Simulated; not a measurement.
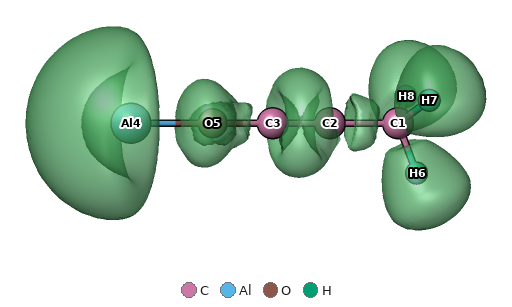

Figure. C₃H₃AlO. Isosurface of the ELF at 0.75 (green), seen at a tilt. Core shells and regions of very low density are left out.

Geometry: BLYP-D3(BJ)/def2-SVP.

Method: isolated molecule in a Gaussian basis; Kohn-Sham density functional theory, functional PBE0.

```yaml
atoms:
  - { symbol: C, position_ang: [-1.8339, -1.2070, -0.6239] }
  - { symbol: C, position_ang: [-0.6095, -0.4024, -0.6026] }
  - { symbol: C, position_ang: [0.4147, 0.2705, -0.5846] }
  - { symbol: Al, position_ang: [2.9598, 1.9428, -0.5400] }
  - { symbol: O, position_ang: [1.4932, 0.9793, -0.5658] }
  - { symbol: H, position_ang: [-2.6880, -0.6715, -0.1557] }
  - { symbol: H, position_ang: [-1.7083, -2.1645, -0.0733] }
  - { symbol: H, position_ang: [-2.1402, -1.4652, -1.6609] }
```

Where are the electrons localised?

The surface consists of two regions between bonded C–C atoms (shared pairs), three regions around hydrogen nuclei, one region on O in which the atom's valence shell and bonds are merged and one lobe on Al, pointing away from the bonds (lone pairs). Profiles from the grid: C–C (1.23 Å): the ELF peaks at about 0.80 between the atoms (a multiple bond). C–O (1.29 Å): the ELF peaks at about 0.85 between the atoms; a polar covalent bond.

Time and hardware: the run behind this (8 atoms in its input) needed 24 s on one thread of Intel Xeon at 2.5 GHz (Skylake/Cascade Lake). Launch command: `dft run input.yaml --threads 1 --pin off --max-ram 2610MiB --events-out events.jsonl --progress --plain --runs-dir runs`. The host was shared, so the time is rough. The program was a development build.
